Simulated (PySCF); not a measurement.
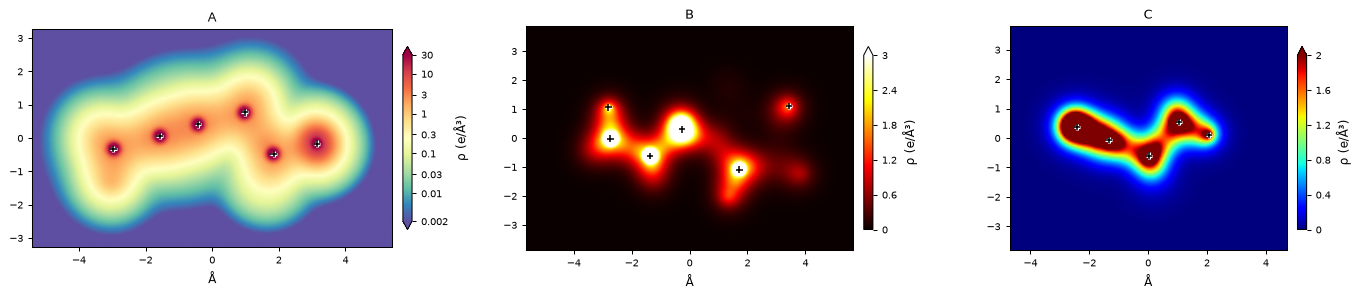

The electron density of 3 systems, each on a plane through atoms (crosses mark nuclei in the plane).

Computed with PBE0/pcSseg-1, SCF density, gas phase, non-relativistic in PySCF.

System 1: C$_{3}$H$_{5}$NO (Lactonitrile), the plane of atoms C2, C1 and H7. Geometry: PBE0-D3(BJ)/def2-SVP.

```xyz
10

C    -1.0625   -0.2711   -0.1227
C     0.3329   -0.0365    0.4417
O     0.5400    1.2784    0.8690
C     1.3649   -0.4527   -0.5330
N     2.1658   -0.7432   -1.3158
H    -1.2172    0.3260   -1.0349
H    -1.8072    0.0294    0.6274
H    -1.2175   -1.3290   -0.3792
H     0.4737   -0.6668    1.3354
H     0.4270    1.8657    0.1121
```

System 2: C$_{5}$H$_{5}$F$_{3}$ (SMILES CC#CCC(F)(F)F), the plane of atoms C3, C4 and C5. Geometry: GFN2-xTB, NEB image 0 of 0 to 8.

```json
{"atom": "C", "x (Å)": "2.5781", "y (Å)": "0.3907", "z (Å)": "0.8931"}
{"atom": "C", "x (Å)": "1.3176", "y (Å)": "0.1167", "z (Å)": "0.2451"}
{"atom": "C", "x (Å)": "0.2848", "y (Å)": "-0.1168", "z (Å)": "-0.3147"}
{"atom": "C", "x (Å)": "-0.9970", "y (Å)": "-0.3844", "z (Å)": "-0.9416"}
{"atom": "C", "x (Å)": "-2.1298", "y (Å)": "-0.1198", "z (Å)": "0.0370"}
{"atom": "F", "x (Å)": "-3.3286", "y (Å)": "-0.3642", "z (Å)": "-0.5232"}
{"atom": "F", "x (Å)": "-2.1641", "y (Å)": "1.1511", "z (Å)": "0.4599"}
{"atom": "F", "x (Å)": "-2.0600", "y (Å)": "-0.8901", "z (Å)": "1.1312"}
{"atom": "H", "x (Å)": "2.4286", "y (Å)": "0.4605", "z (Å)": "1.9697"}
{"atom": "H", "x (Å)": "2.9868", "y (Å)": "1.3325", "z (Å)": "0.5291"}
{"atom": "H", "x (Å)": "3.2864", "y (Å)": "-0.4099", "z (Å)": "0.6838"}
{"atom": "H", "x (Å)": "-1.1445", "y (Å)": "0.2639", "z (Å)": "-1.8097"}
{"atom": "H", "x (Å)": "-1.0627", "y (Å)": "-1.4297", "z (Å)": "-1.2560"}
```

System 3: C$_{7}$H$_{14}$N$_{2}$, the plane of atoms N5, C6 and C7. Geometry: GFN2-xTB.

```tsv
atom	x (Å)	y (Å)	z (Å)
C	-2.6169	0.0993	0.3922
C	-2.4769	0.2585	-1.1211
C	-0.9977	0.6182	-1.2897
N	-0.3143	0.1629	-0.0747
N	0.8645	-0.5468	-0.3612
C	1.8400	-0.4507	0.6816
C	3.2739	-0.3333	0.2566
C	2.5568	0.8583	0.8095
C	-1.2832	-0.5291	0.7688
H	-2.7089	1.0761	0.8666
H	-3.4652	-0.5190	0.6807
H	-2.6986	-0.6887	-1.6160
H	-3.1378	1.0218	-1.5267
H	-0.8618	1.7013	-1.3698
H	-0.5531	0.1539	-2.1750
H	0.6759	-1.5310	-0.5909
H	1.6366	-1.0001	1.6030
H	3.4743	-0.3501	-0.8027
H	4.0273	-0.8155	0.8605
H	2.2689	1.6340	0.1192
H	2.8132	1.2102	1.7967
H	-1.0268	-0.3892	1.8215
H	-1.2951	-1.6142	0.5539
```

**Which map belongs to which system?**

Panel A is system 2, C$_{5}$H$_{5}$F$_{3}$: the plane holds C and F. C–C (1.20 Å): ρ at the midpoint is about 2.7 e/Å³. Panel B is system 3, C$_{7}$H$_{14}$N$_{2}$: the plane holds N, C and H. C–N (1.43 Å): ρ at the midpoint is about 2 e/Å³. Panel C is system 1, C$_{3}$H$_{5}$NO: the plane holds C, N and H. C–N (1.16 Å): ρ is about 3.5 e/Å³ halfway.

Run times: 3 timed runs behind this (PBE0/pcSseg-1 NMR shielding; inputs of 10 to 23 atoms) took 9.8 to 69 s of wall time each, on one thread of Arm Neoverse V1 or Intel Xeon 6975P-C (where recorded). Some hosts were shared with other jobs.
